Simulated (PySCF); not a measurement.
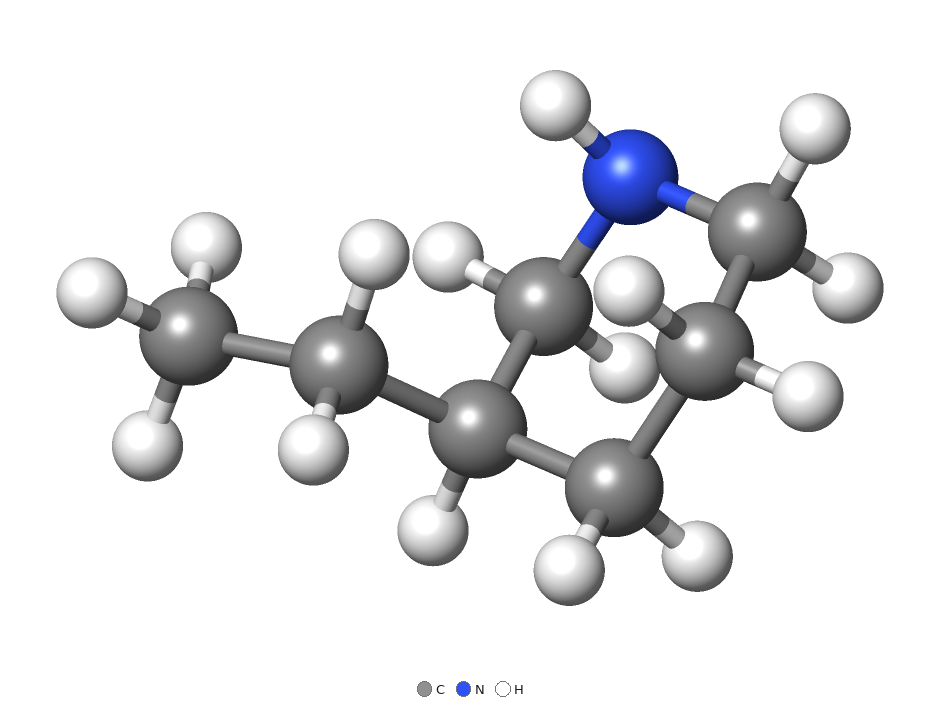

(Drawn from a calculation with PySCF.)

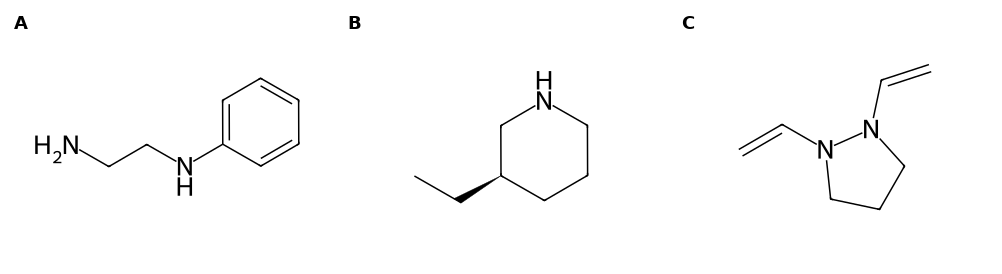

Which structural formula matches the 3D model?

Answer. B, `CC[C@@H]1CCCNC1`.

Time and hardware: 3 timed runs behind this (inputs of 21 to 23 atoms) took 45 s to 2.3 min of wall time each, on one thread of Intel Xeon 6975P-C. The hosts were shared with other jobs.
